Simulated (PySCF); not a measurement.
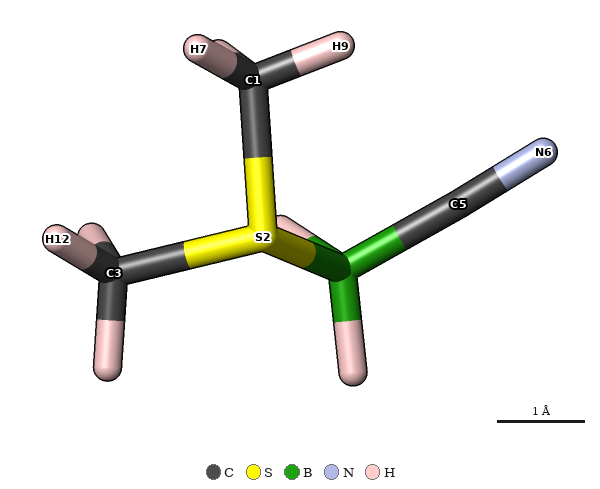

Figure 1. The structure as given in the input (stick view, seen at a tilt; atoms are numbered from 1 in the order of the input). Bond lengths as drawn: B–C 1.54 Å, B–H 1.19 Å, B–S 1.99 Å, C–H 1.09 Å, C–N 1.15 Å and C–S 1.82 Å.

# Run report: C$_{3}$H$_{8}$BNS, excited-state calculation

The run: excited-state calculation of C$_{3}$H$_{8}$BNS. Method and program: TDDFT PBE0/def2-SVPD, vertical, gas phase, core orbitals frozen in the response (PySCF 2.14.0).

The geometry comes from this level: GFN2-xTB.

### Output
```
coarse grid: 11992 points
cycle   1  E = -596.1626916033  dE =  4.225e-01  |g| = 3.993e-01  |ddm| = 4.711e+00
cycle   2  E = -596.1201005722  dE =  4.259e-02  |g| = 6.172e-01  |ddm| = 1.689e+00
cycle   3  E = -596.2059018608  dE = -8.580e-02  |g| = 1.688e-01  |ddm| = 9.025e-01
cycle   4  E = -596.2127160832  dE = -6.814e-03  |g| = 3.847e-02  |ddm| = 2.246e-01
cycle   5  E = -596.2130610763  dE = -3.450e-04  |g| = 9.032e-03  |ddm| = 6.895e-02
cycle   6  E = -596.2130862143  dE = -2.514e-05  |g| = 1.965e-03  |ddm| = 2.198e-02
cycle   7  E = -596.2130872090  dE = -9.948e-07  |g| = 5.997e-04  |ddm| = 3.949e-03
final grid: 110552 points
cycle   8  E = -596.2770156176  dE = -4.057e-05  |g| = 8.051e-03  |ddm| = 1.016e-01
cycle   9  E = -596.2770115034  dE =  4.114e-06  |g| = 9.067e-03  |ddm| = 2.448e-02
cycle  10  E = -596.2770329628  dE = -2.146e-05  |g| = 9.051e-04  |ddm| = 1.280e-02
cycle  11  E = -596.2770331799  dE = -2.171e-07  |g| = 3.908e-04  |ddm| = 1.708e-03
cycle  12  E = -596.2770332095  dE = -2.960e-08  |g| = 1.599e-04  |ddm| = 5.491e-04
cycle  13  E = -596.2770332151  dE = -5.660e-09  |g| = 2.435e-05  |ddm| = 2.385e-04
cycle  14  E = -596.2770332153  dE = -1.794e-10  |g| = 5.682e-06  |ddm| = 7.036e-05
```

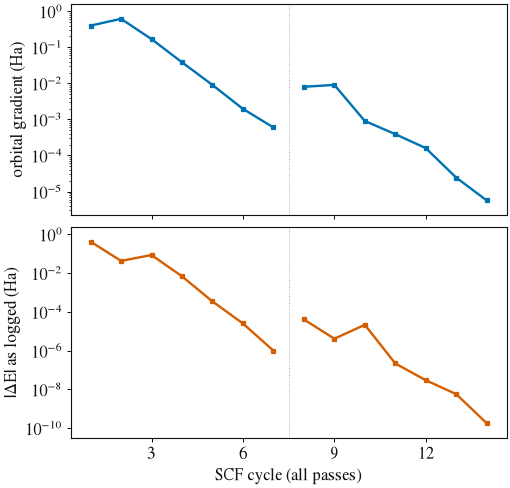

Figure 2. Convergence of the self-consistent field: orbital gradient and size of the energy change against the SCF cycle. The dotted line marks the change from a coarse to the final integration grid. The first 7 cycles use a coarse grid, the final grid takes over at cycle 8, and the field converges after 14 cycles in all.

```
converged SCF energy = -596.2770332153

Static polarisability (au): isotropic 77.049, principal 61.887 75.146 94.113

Singlet excitations
state   eV       nm        f      main configurations
  1   6.5989    187.9   0.00707   H->L 0.61, H->L+1 0.20
  2   6.7586    183.4   0.00130   H-1->L 0.78
  3   6.9627    178.1   0.00575   H->L+1 0.38, H->L 0.30, H-1->L 0.12
  4   7.3714    168.2   0.07299   H-1->L+1 0.73
  5   7.5425    164.4   0.01797   H->L+2 0.83
  6   7.6308    162.5   0.00116   H->L+3 0.57, H->L+1 0.22

Triplet excitations (Tamm-Dancoff, eV): 5.9020 6.1729
```

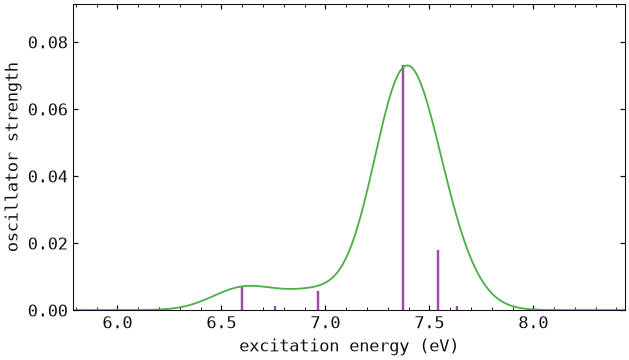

Figure 3. Computed excitations as sticks (degenerate states added up, dark ones marked on the axis), with a Gaussian envelope of 0.35 eV full width at half maximum, scaled to the tallest. Of the 6 states the lowest lies at 6.60 eV (f = 0.007); the strongest line is at 7.37 eV, or 168 nm (f = 0.073).

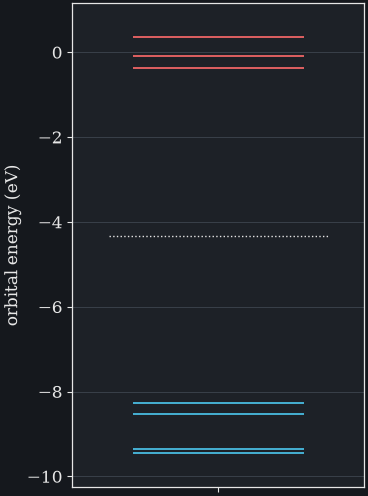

Figure 4. Orbital energies near the frontier; the dotted line parts filled from empty levels, and levels within 0.02 eV of each other stand side by side. Highest filled −8.27 eV, lowest empty −0.37 eV, 7.90 eV apart.

This output came from the following input.

### Input file
```
{"job": {"kind": "uv", "xc": "PBE0", "basis": "def2-SVPD", "nstates": 6, "ntriplets": 2}, "charge": 0, "multiplicity": 1}
C      0.214634     1.555027     0.133478
S     -0.242054    -0.035566     0.884130
C     -1.887190    -0.239341     0.133011
B      0.837725    -1.277913    -0.230442
C      2.289989    -0.824407     0.026800
N      3.359374    -0.444146     0.207726
H     -0.432115     2.334765     0.523885
H      0.132966     1.486943    -0.947036
H      1.246319     1.751248     0.410403
H     -2.277233    -1.195779     0.465894
H     -1.800495    -0.234494    -0.948930
H     -2.534333     0.562930     0.473172
H      0.488670    -1.081185    -1.350066
H      0.603065    -2.358553     0.195811
```

The first line tells a small driver script what to run in PySCF; the rest is the geometry in Å.

Launched with:
```bash
OMP_NUM_THREADS=1 python <driver script> task.json out
```

### Results in brief

| quantity | value |
| --- | --- |
| outcome | converged |
| total energy | −596.277033 hartree |
| HOMO | −8.27 eV |
| LUMO | −0.37 eV |
| dipole moment | 7.49 D |
| mean polarisability | 77.05 a.u. |
| lowest singlet excitation | 6.60 eV |
| hardware | 1 CPU thread, shared host |
| wall time | 23 s |
| peak memory | 0.78 GiB |

Hardware: one thread of Arm Neoverse V2. The machine was shared with other jobs.
